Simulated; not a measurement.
**Geometry relaxation of AlNH$_{3}$F$_{3}$**

- system: AlNH$_{3}$F$_{3}$
- method: RKS PBE0-D4/def2-SVP

It belongs to a series of runs on one base structure; here: end point B relaxed. Figures and captions count atoms from 1; the log counts them from 0 in places.

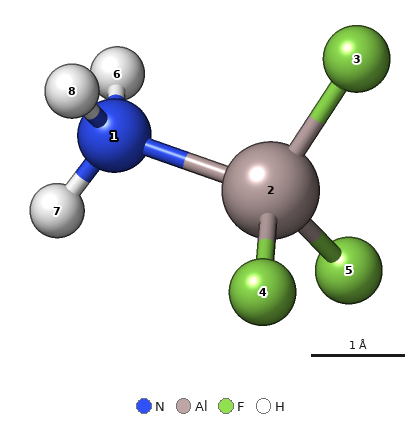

*The starting structure (ball-and-stick view, seen at a tilt; atoms are numbered from 1 in the order of the input). Sticks mark near contacts.*

Bond lengths as drawn: Al–F 1.77 to 1.80 Å, Al–N 1.88 Å and H–N 1.00 to 1.09 Å.

Input file:
```yaml
crystal:
  periodic: [false, false, false]
  atoms:
    - { symbol: "N", position_ang: [-0.8636, -0.2061, 0.5125] }
    - { symbol: Al, position_ang: [0.7347, 0.1188, -0.4201] }
    - { symbol: F, position_ang: [0.48173, -0.39138, -2.09787] }
    - { symbol: F, position_ang: [1.17665, 1.85727, -0.43532] }
    - { symbol: F, position_ang: [2.10441, -0.79541, 0.30055] }
    - { symbol: H, position_ang: [-1.1642, -1.1585, 0.4735] }
    - { symbol: H, position_ang: [-0.7937, 0.1444, 1.4997] }
    - { symbol: H, position_ang: [-1.6336, 0.4081, 0.0378] }
basis:
  gaussian: { orbitals: def2-SVP }
hamiltonian:
  xc: pbe0
  dispersion: d4
relax:
  f_tol: 0.015
  max_steps: 40
```

Launch command:
```bash
dft run input.yaml --threads 1 --pin off --max-ram 2048MiB --backend cpu --events-out ev --progress --plain --runs-dir out
```

Output:
```
The last accepted step is kept in [file] (removed where the run ends without a failure and the disk answers)
Engine: dft, aarch64-unknown-linux-gnu
Functional definition: PBE0
  parameter a = 0.25
  parameter kappa = 0.804
  parameter beta = 0.06672455060314922
  exchange = (1 - a)*pbe_x(kappa = kappa, mu = beta*pi^2/3) + a*exact_x
  correlation = pbe_c(beta = beta)
892 factors; integrals over basis functions are off by at most 4.2e-4 eV
mean field evaluation 1: about -16263.1514 eV, gradient 6.7e1 eV
mean field evaluation 2: about -16255.8639 eV, gradient 9.7e1 eV
mean field evaluation 4: about -16270.6295 eV, gradient 2.4e0 eV
mean field evaluation 8: about -16270.6557 eV, gradient 5.6e-2 eV
mean field -16270.65568378 eV, -597.9355677322 hartree, gradient 6.9e-5 eV, S^2 0.000000; 0 other end points of the search recorded, 0 dependent functions left out
the calculation of the forces begins
reference -16270.65571383 eV, -597.9355688368 hartree; 25, 25 occupied and 64, 64 virtual orbitals, 892 factors
relax step   1: F+E_penalty+E_count = -16270.75522340 eV  Δ(F+E_penalty+E_count) = +0.000e0 eV  max|allowed force component| = 5.011e0 eV/Å  Δτ_max = 0.0000 Å  (25 SCF iters, accepted)
these checks for a lower state are left out or cut short: starts, cluster_reference, orbital_swaps, neighbouring_geometries, increment
892 factors; integrals over basis functions are off by at most 4.6e-4 eV
mean field evaluation 16: about -16270.9925 eV, gradient 1.1e1 eV
mean field -16271.38757750 eV, -597.9624643306 hartree, gradient 9.0e-6 eV, S^2 0.000000; 0 other end points of the search recorded, 0 dependent functions left out
[... from here on the field's lines of each further geometry are left out, up to the last ...]
relax step   2: F+E_penalty+E_count = -16271.48916814 eV  Δ(F+E_penalty+E_count) = -7.339e-1 eV  max|allowed force component| = 2.110e0 eV/Å  Δτ_max = 0.1687 Å  (27 SCF iters, accepted)
relax step   3: F+E_penalty+E_count = -16271.77303480 eV  Δ(F+E_penalty+E_count) = -2.839e-1 eV  max|allowed force component| = 4.926e-1 eV/Å  Δτ_max = 0.0829 Å  (27 SCF iters, accepted)
relax step   4: F+E_penalty+E_count = -16271.80316298 eV  Δ(F+E_penalty+E_count) = -3.013e-2 eV  max|allowed force component| = 4.395e-1 eV/Å  Δτ_max = 0.0758 Å  (26 SCF iters, accepted)
relax step   5: F+E_penalty+E_count = -16271.81068649 eV  Δ(F+E_penalty+E_count) = -7.524e-3 eV  max|allowed force component| = 3.857e-2 eV/Å  Δτ_max = 0.0258 Å  (28 SCF iters, accepted)
relax step   6: F+E_penalty+E_count = -16271.81078044 eV  Δ(F+E_penalty+E_count) = -9.395e-5 eV  max|allowed force component| = 1.175e-2 eV/Å  Δτ_max = 0.0036 Å  (21 SCF iters, accepted)
relax step   7: F+E_penalty+E_count = -16271.81081047 eV  Δ(F+E_penalty+E_count) = -3.003e-5 eV  max|allowed force component| = 3.947e-3 eV/Å  Δτ_max = 0.0029 Å  (21 SCF iters, accepted)
relax step   8: F+E_penalty+E_count = -16271.81083070 eV  Δ(F+E_penalty+E_count) = -2.023e-5 eV  max|allowed force component| = 4.037e-3 eV/Å  Δτ_max = 0.0044 Å  (21 SCF iters, accepted)
relax step   9: F+E_penalty+E_count = -16271.81084340 eV  Δ(F+E_penalty+E_count) = -1.270e-5 eV  max|allowed force component| = 1.716e-3 eV/Å  Δτ_max = 0.0042 Å  (22 SCF iters, accepted)
relax step  10: F+E_penalty+E_count = -16271.81094379 eV  Δ(F+E_penalty+E_count) = -1.004e-4 eV  max|allowed force component| = 6.270e-2 eV/Å  Δτ_max = 0.0484 Å  (27 SCF iters, accepted)
relax step  11: F+E_penalty+E_count = -16271.81119851 eV  Δ(F+E_penalty+E_count) = -2.547e-4 eV  max|allowed force component| = 8.815e-2 eV/Å  Δτ_max = 0.0175 Å  (27 SCF iters, accepted)
relax step  12: F+E_penalty+E_count = -16271.78008125 eV  Δ(F+E_penalty+E_count) = +3.112e-2 eV  max|allowed force component| = 1.018e0 eV/Å  Δτ_max = 0.1973 Å  (24 SCF iters, rejected (line search))
relax step  13: F+E_penalty+E_count = -16271.81296150 eV  Δ(F+E_penalty+E_count) = -1.763e-3 eV  max|allowed force component| = 2.972e-2 eV/Å  Δτ_max = 0.0559 Å  (27 SCF iters, accepted)
relax step  14: F+E_penalty+E_count = -16271.81505462 eV  Δ(F+E_penalty+E_count) = -2.093e-3 eV  max|allowed force component| = 1.592e-1 eV/Å  Δτ_max = 0.0621 Å  (26 SCF iters, accepted)
relax step  15: F+E_penalty+E_count = -16271.81133452 eV  Δ(F+E_penalty+E_count) = +3.720e-3 eV  max|allowed force component| = 5.203e-1 eV/Å  Δτ_max = 0.1464 Å  (26 SCF iters, rejected (line search))
relax step  16: F+E_penalty+E_count = -16271.81978387 eV  Δ(F+E_penalty+E_count) = -4.729e-3 eV  max|allowed force component| = 6.158e-2 eV/Å  Δτ_max = 0.0731 Å  (25 SCF iters, accepted)
relax step  17: F+E_penalty+E_count = -16271.82405494 eV  Δ(F+E_penalty+E_count) = -4.271e-3 eV  max|allowed force component| = 1.324e-1 eV/Å  Δτ_max = 0.0729 Å  (26 SCF iters, accepted)
relax step  18: F+E_penalty+E_count = -16271.82729239 eV  Δ(F+E_penalty+E_count) = -3.237e-3 eV  max|allowed force component| = 3.340e-1 eV/Å  Δτ_max = 0.1097 Å  (25 SCF iters, accepted)
relax step  19: F+E_penalty+E_count = -16271.83441285 eV  Δ(F+E_penalty+E_count) = -7.120e-3 eV  max|allowed force component| = 2.175e-1 eV/Å  Δτ_max = 0.0642 Å  (26 SCF iters, accepted)
relax step  20: F+E_penalty+E_count = -16271.83964015 eV  Δ(F+E_penalty+E_count) = -5.227e-3 eV  max|allowed force component| = 2.581e-1 eV/Å  Δτ_max = 0.1070 Å  (26 SCF iters, accepted)
relax step  21: F+E_penalty+E_count = -16271.84162145 eV  Δ(F+E_penalty+E_count) = -1.981e-3 eV  max|allowed force component| = 1.232e-1 eV/Å  Δτ_max = 0.0314 Å  (27 SCF iters, accepted)
the calculation of the forces begins
reference -16271.74159990 eV, -597.9754744136 hartree; 25, 25 occupied and 64, 64 virtual orbitals, 892 factors
relax step  22: F+E_penalty+E_count = -16271.84406233 eV  Δ(F+E_penalty+E_count) = -2.441e-3 eV  max|allowed force component| = 4.474e-3 eV/Å  Δτ_max = 0.0448 Å  (27 SCF iters, accepted)
892 factors; integrals over basis functions are off by at most 6.3e-4 eV
mean field evaluation 160: about -16271.7416 eV, gradient 1.5e-5 eV
```

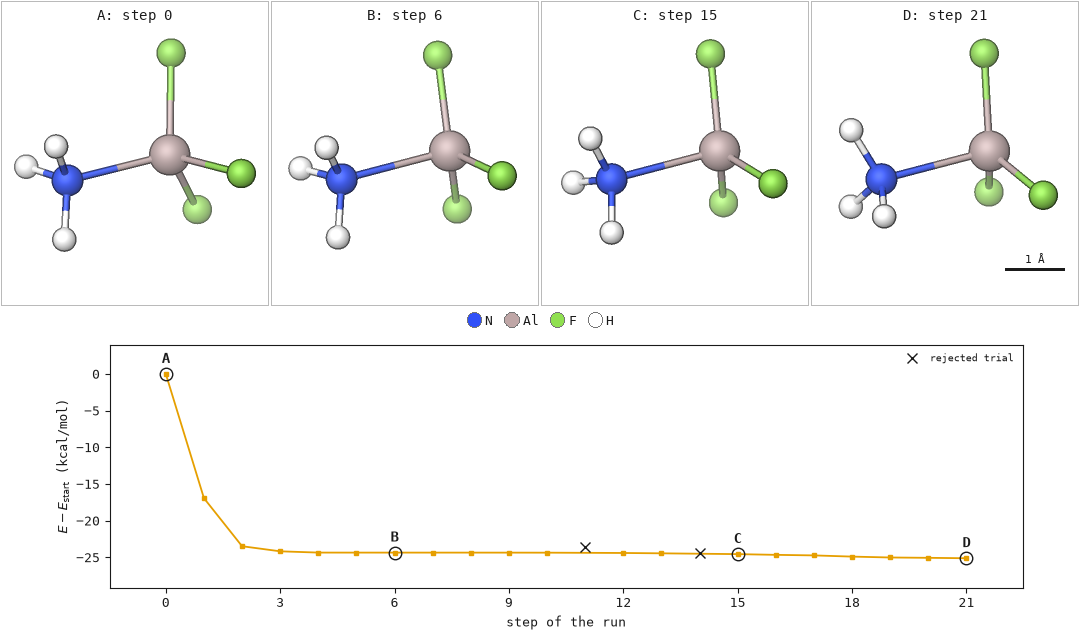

*Frames of the relaxation (ball-and-stick view, seen at a tilt) above the curves, on which the letters mark them (the first geometry is step 0 here and step 1 in the log).*

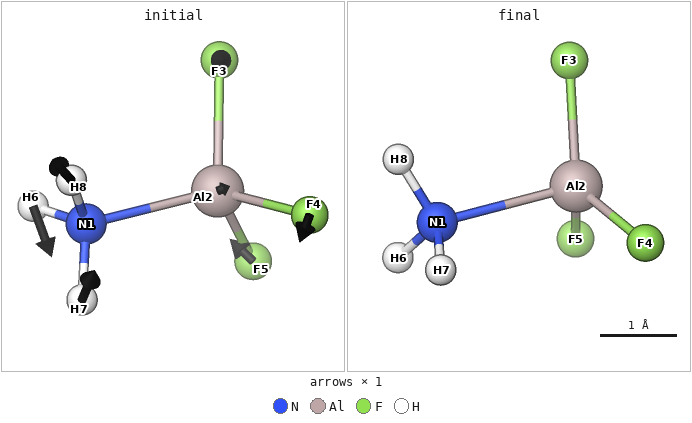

*Before (left) and after (right) the relaxation, at one scale (ball-and-stick view, seen at a tilt). The black arrows give the displacements, at true length.*

The largest move after the best rigid fit is that of H6, 0.73 Å. Largest moves by element: H 0.73 Å, F 0.44 Å, Al 0.18 Å, N 0.08 Å. Distances before and after: Al2–F5 1.798 → 1.668 Å, Al2–F4 1.794 → 1.668 Å, N1–Al2 1.879 → 2.002 Å, Al2–F3 1.772 → 1.668 Å. Among the angles that change: N1–Al2–F4 112.4° → 100.3°, N1–Al2–F5 111.2° → 100.3°, F3–Al2–F4 107.8° → 116.9°. Over 21 geometry steps the energy falls by 25.1 kcal/mol. Largest force component: 5 eV/Å at the start, 0.0045 eV/Å at the end. The line search rejected the trial steps at points 11, 14 (counted from 0) and went back. (Atoms are counted from 1 in the order of the input.)

```
mean field -16271.74156954 eV, -597.9754732981 hartree, gradient 1.5e-5 eV, S^2 0.000000; 1 other end points of the search recorded, 0 dependent functions left out
the calculation of the forces begins
reference -16271.74159990 eV, -597.9754744136 hartree; 25, 25 occupied and 64, 64 virtual orbitals, 892 factors
Total energy: -16271.84409268 eV, -597.9792409541 hartree
Atom 0 at    -0.827450    -0.146789     0.475911 Å, force     0.001330    -0.000021    -0.000353 eV/Å
Atom 1 at     0.877500     0.147936    -0.531825 Å, force    -0.001185    -0.000379     0.001933 eV/Å
Atom 2 at     0.331515    -0.025501    -2.098781 Å, force     0.000318     0.002843    -0.000522 eV/Å
Atom 3 at     1.255706     1.693886    -0.031204 Å, force     0.001936    -0.001214     0.001033 eV/Å
Atom 4 at     1.806338    -1.093069     0.085275 Å, force    -0.000486    -0.001058    -0.002865 eV/Å
Atom 5 at    -0.767107    -0.992869     1.045009 Å, force     0.000713     0.002691     0.003640 eV/Å
Atom 6 at    -1.020588     0.642659     1.094644 Å, force    -0.003002     0.001612    -0.003171 eV/Å
Atom 7 at    -1.613525    -0.249073    -0.168270 Å, force     0.000376    -0.004474     0.000305 eV/Å
Dipole moment:    -1.135397    -0.196259     0.670892 e Å
```

Trajectory as extended XYZ (Å, eV, eV/Å), 13 of the 22 frames kept, from step=1 to step=22:
```
8
Properties=species:S:1:pos:R:3:forces:R:3 step=1 energy=-16270.75522
N    -0.8636   -0.2061    0.5125   -2.0056   3.1122   0.2768
Al    0.7347    0.1188   -0.4201    5.0111   0.8760  -2.7612
F     0.4817   -0.3914   -2.0979   -0.2305   0.4869   2.4062
F     1.1766    1.8573   -0.4353   -1.2492  -2.5327   0.4409
F     2.1044   -0.7954    0.3005   -2.5434   1.2001  -0.6969
H    -1.1642   -1.1585    0.4735   -0.3620  -1.0493   0.1712
H    -0.7937    0.1444    1.4997   -0.1838  -0.6480  -0.8765
H    -1.6336    0.4081    0.0378    1.5634  -1.4453   1.0394
8
Properties=species:S:1:pos:R:3:forces:R:3 step=3 energy=-16271.77304
N    -0.8125   -0.1472    0.4720    0.1543  -0.0289  -0.0372
Al    0.8768    0.1365   -0.5152    0.2347   0.0262  -0.1313
F     0.3705   -0.4401   -2.0159    0.2614   0.1802   0.4011
F     0.9781    1.8088   -0.3311    0.0806  -0.4926  -0.1044
F     1.9469   -0.8188    0.3702   -0.3090   0.3488  -0.3445
H    -1.0872   -1.1301    0.4264   -0.1328   0.1013   0.0810
H    -0.7082    0.1379    1.4474   -0.1757  -0.0437  -0.0319
H    -1.5220    0.4302    0.0171   -0.1135  -0.0912   0.1671
8
Properties=species:S:1:pos:R:3:forces:R:3 step=5 energy=-16271.81069
N    -0.8218   -0.1468    0.4737   -0.0386  -0.0065   0.0180
Al    0.8842    0.1480   -0.5329   -0.0067  -0.0019   0.0084
F     0.4302   -0.4040   -2.0386    0.0053  -0.0037  -0.0179
F     1.0489    1.7966   -0.3520    0.0092   0.0132  -0.0025
F     1.9256   -0.8151    0.3423    0.0067  -0.0039   0.0012
H    -1.0901   -1.1326    0.4782    0.0101  -0.0023  -0.0033
H    -0.7429    0.1540    1.4469    0.0101   0.0030  -0.0014
H    -1.5916    0.3771    0.0531    0.0038   0.0022  -0.0025
8
Properties=species:S:1:pos:R:3:forces:R:3 step=6 energy=-16271.81078
N    -0.8236   -0.1471    0.4747   -0.0118  -0.0019   0.0019
Al    0.8835    0.1482   -0.5332   -0.0035   0.0009  -0.0004
F     0.4329   -0.4030   -2.0407    0.0022   0.0005  -0.0001
F     1.0512    1.7970   -0.3529    0.0013   0.0004  -0.0003
F     1.9249   -0.8153    0.3418   -0.0012  -0.0019   0.0014
H    -1.0899   -1.1335    0.4796    0.0065   0.0010  -0.0007
H    -0.7429    0.1547    1.4474    0.0056   0.0008  -0.0019
H    -1.5938    0.3761    0.0540    0.0009   0.0001   0.0001
8
Properties=species:S:1:pos:R:3:forces:R:3 step=8 energy=-16271.81083
N    -0.8246   -0.1467    0.4742    0.0023   0.0030  -0.0040
Al    0.8822    0.1491   -0.5343   -0.0009   0.0013  -0.0014
F     0.4358   -0.4000   -2.0438   -0.0010   0.0004   0.0009
F     1.0543    1.7973   -0.3526   -0.0008  -0.0007   0.0011
F     1.9183   -0.8180    0.3434    0.0003  -0.0016   0.0010
H    -1.0848   -1.1346    0.4831    0.0000  -0.0005   0.0017
H    -0.7400    0.1583    1.4456   -0.0008   0.0001   0.0003
H    -1.5988    0.3718    0.0551    0.0009  -0.0019   0.0004
8
Properties=species:S:1:pos:R:3:forces:R:3 step=10 energy=-16271.81094
N    -0.8251   -0.1448    0.4712   -0.0404  -0.0394   0.0364
Al    0.8788    0.1517   -0.5377    0.0241  -0.0122   0.0099
F     0.4355   -0.3729   -2.0564   -0.0034   0.0027  -0.0036
F     1.0719    1.7947   -0.3324    0.0009  -0.0028   0.0009
F     1.8949   -0.8420    0.3360   -0.0051   0.0136  -0.0175
H    -1.0513   -1.1413    0.5231    0.0074   0.0627  -0.0030
H    -0.7435    0.2006    1.4302   -0.0171  -0.0039  -0.0361
H    -1.6189    0.3312    0.0369    0.0336  -0.0206   0.0131
8
Properties=species:S:1:pos:R:3:forces:R:3 step=11 energy=-16271.81120
N    -0.8253   -0.1447    0.4714   -0.0566  -0.0491   0.0392
Al    0.8788    0.1515   -0.5378    0.0266  -0.0115   0.0103
F     0.4328   -0.3636   -2.0591   -0.0031   0.0047   0.0016
F     1.0774    1.7931   -0.3241   -0.0001  -0.0089   0.0009
F     1.8930   -0.8498    0.3297   -0.0102   0.0168  -0.0210
H    -1.0423   -1.1429    0.5379    0.0122   0.0882  -0.0037
H    -0.7495    0.2163    1.4255   -0.0194  -0.0090  -0.0510
H    -1.6225    0.3172    0.0272    0.0505  -0.0310   0.0237
8
Properties=species:S:1:pos:R:3:forces:R:3 step=13 energy=-16271.81296
N    -0.8239   -0.1461    0.4729    0.0279  -0.0041  -0.0257
Al    0.8810    0.1496   -0.5356   -0.0286   0.0148   0.0076
F     0.4144   -0.3356   -2.0602    0.0055   0.0000  -0.0189
F     1.0882    1.7861   -0.2949    0.0135   0.0035   0.0006
F     1.8912   -0.8723    0.3084    0.0297  -0.0177  -0.0004
H    -1.0164   -1.1431    0.5818   -0.0098  -0.0092   0.0154
H    -0.7715    0.2640    1.4063   -0.0172   0.0159   0.0271
H    -1.6205    0.2745   -0.0079   -0.0211  -0.0032  -0.0058
8
Properties=species:S:1:pos:R:3:forces:R:3 step=15 energy=-16271.81134 accepted=F
N    -0.8229   -0.1484    0.4760   -0.3857   0.0752   0.2276
Al    0.8837    0.1459   -0.5313   -0.0792   0.0512  -0.0230
F     0.3675   -0.2261   -2.0758    0.0476   0.0214   0.0588
F     1.1430    1.7603   -0.1928    0.0222  -0.0593  -0.0124
F     1.8753   -0.9582    0.2286    0.0156  -0.0066  -0.0232
H    -0.9181   -1.1380    0.7549   -0.0059   0.4866  -0.0839
H    -0.8537    0.4385    1.3296   -0.0316  -0.3816  -0.5203
H    -1.6323    0.1030   -0.1185    0.4171  -0.1867   0.3764
8
Properties=species:S:1:pos:R:3:forces:R:3 step=17 energy=-16271.82405
N    -0.8258   -0.1467    0.4748   -0.0999  -0.0113   0.0584
Al    0.8806    0.1488   -0.5337   -0.0033   0.0007   0.0027
F     0.3814   -0.2239   -2.0810    0.0021   0.0126   0.0099
F     1.1514    1.7597   -0.1958    0.0039  -0.0151   0.0047
F     1.8704   -0.9578    0.2268   -0.0093   0.0011  -0.0135
H    -0.9186   -1.1266    0.7594    0.0123   0.1324  -0.0172
H    -0.8575    0.4311    1.3204   -0.0091  -0.0692  -0.1198
H    -1.6396    0.0926   -0.1000    0.1034  -0.0513   0.0748
8
Properties=species:S:1:pos:R:3:forces:R:3 step=19 energy=-16271.83441
N    -0.8260   -0.1471    0.4753   -0.2063  -0.0239   0.1183
Al    0.8798    0.1486   -0.5326    0.0085   0.0012  -0.0055
F     0.3556   -0.1274   -2.0934    0.0103   0.0159   0.0380
F     1.2035    1.7320   -0.1140   -0.0037  -0.0400  -0.0031
F     1.8438   -1.0263    0.1582   -0.0262   0.0215  -0.0220
H    -0.8410   -1.0796    0.9050    0.0083   0.2175  -0.0839
H    -0.9359    0.5492    1.2225    0.0195  -0.1577  -0.1862
H    -1.6374   -0.0722   -0.1501    0.1897  -0.0344   0.1445
8
Properties=species:S:1:pos:R:3:forces:R:3 step=20 energy=-16271.83964
N    -0.8345   -0.1483    0.4799    0.2581   0.0446  -0.1600
Al    0.8709    0.1471   -0.5283    0.0353   0.0110  -0.0285
F     0.3416   -0.0674   -2.0957   -0.0209   0.0019   0.0033
F     1.2308    1.7086   -0.0645   -0.0102   0.0049   0.0174
F     1.8173   -1.0652    0.1173   -0.0072  -0.0189   0.0112
H    -0.7875   -1.0318    0.9843   -0.0529  -0.0814   0.0878
H    -0.9764    0.6092    1.1457   -0.0786   0.0610   0.0871
H    -1.6199   -0.1749   -0.1680   -0.1236  -0.0232  -0.0185
8
Properties=species:S:1:pos:R:3:forces:R:3 step=22 energy=-16271.84406
N    -0.8275   -0.1468    0.4759    0.0013   0.0000  -0.0004
Al    0.8775    0.1479   -0.5318   -0.0012  -0.0004   0.0019
F     0.3315   -0.0255   -2.0988    0.0003   0.0028  -0.0005
F     1.2557    1.6939   -0.0312    0.0019  -0.0012   0.0010
F     1.8063   -1.0931    0.0853   -0.0005  -0.0011  -0.0029
H    -0.7671   -0.9929    1.0450    0.0007   0.0027   0.0036
H    -1.0206    0.6427    1.0946   -0.0030   0.0016  -0.0032
H    -1.6135   -0.2491   -0.1683    0.0004  -0.0045   0.0003
```

Key numbers:

```tsv
quantity	value
outcome	converged
total energy	−16271.8441 eV
mean-field energy	−16271.7416 eV
largest force (length of the vector) at the end	0.005 eV/Å
hardware	1 thread of Arm Neoverse N1, 24 GiB of memory available, shared host
wall time	2.2 min
peak memory	0.27 GiB
```
